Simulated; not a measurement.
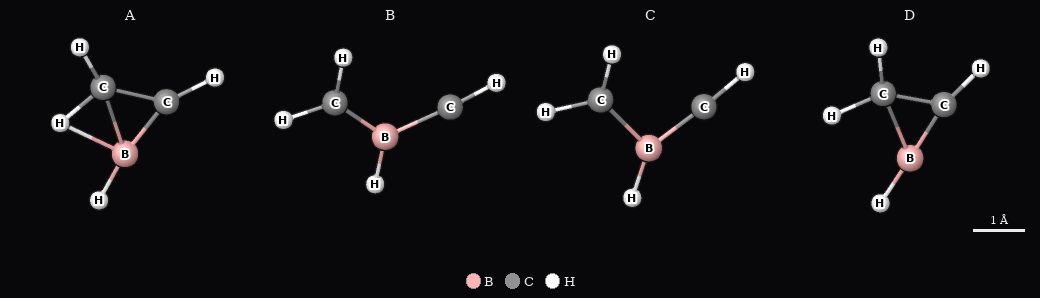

4 geometries from one relaxation of C2H4B (charge +1), in shuffled order. The picture is a ball-and-stick view, seen at a tilt.

These are results of RKS PBE-D4/def2-SVP, not measurements. (force threshold 0.03 eV/Å; at most 250 steps)

**Order the frames from highest to lowest energy.**

B, C, D, A. They are steps 0, 6, 10, 19, at +368.0 kJ/mol, +265.8 kJ/mol, +66.3 kJ/mol relative to the last. The largest move after the best rigid fit is that of an H atom, 0.75 Å. By element the largest moves are H 0.75 Å, C 0.65 Å, B 0.42 Å. Some distances before and after: C–C 2.345 → 1.360 Å, B–H 2.132 → 1.564 Å, B–C 1.358 → 1.701 Å, C–H 1.087 → 1.164 Å. New bonds form: C–C (2.34 → 1.36 Å). Bond angles that change, for instance: C–B–C 113.8° → 50.4°, B–C–H 120.9° → 62.9°, B–C–H 122.9° → 170.2°. The energy falls by 368.0 kJ/mol in 18 accepted moves (19 points after the start). Largest force component: 5.5 eV/Å at the start, 0.026 eV/Å at the end. The line search rejected the trial step at point 14 of the run, counted from 0. Cost: 15 s on 2 threads of Arm Neoverse V1, with other jobs on the host.
